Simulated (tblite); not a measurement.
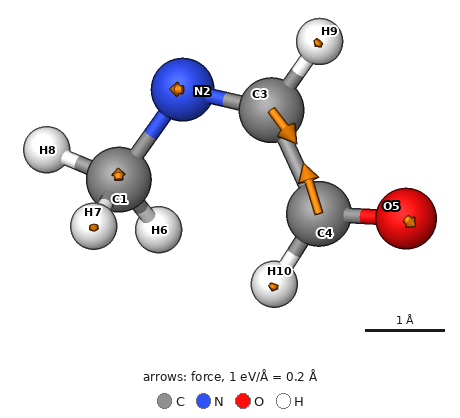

Starting geometry of C$_{3}$H$_{5}$NO (charge −1, multiplicity 2) with the computed forces as orange arrows. Style: ball-and-stick. Shown at a tilt.

Theory: GFN2-xTB geometry optimisation, gas phase (tblite). 

Is this structure relaxed? If not, where do the atoms go?

It isn't relaxed: the largest force vector, on C4, is 3.46 eV/Å. The final displacements follow the starting forces only in part (cosine between the two patterns 0.58). The energy falls by 0.179 eV in 23 geometry steps. C4 moves most after the best rigid fit: 0.065 Å. By element the largest moves are C 0.065 Å, H 0.040 Å, O 0.039 Å, N 0.026 Å. Some distances before and after: C3–C4 1.481 → 1.398 Å, C4–H10 1.086 → 1.114 Å, N2–C3 1.306 → 1.329 Å, C1–N2 1.448 → 1.432 Å. Bond angles that change, for instance: C3–C4–O5 120.3° → 125.9°, O5–C4–H10 122.0° → 117.6°, H6–C1–H7 110.5° → 106.7°.

Timing: a run of the GFN2-xTB geometry optimisation behind this (10 atoms in its input) took 0.22 s of wall time on one thread of AMD EPYC, with a peak memory of 0.18 GiB. The host was shared with other jobs, which can slow a run.
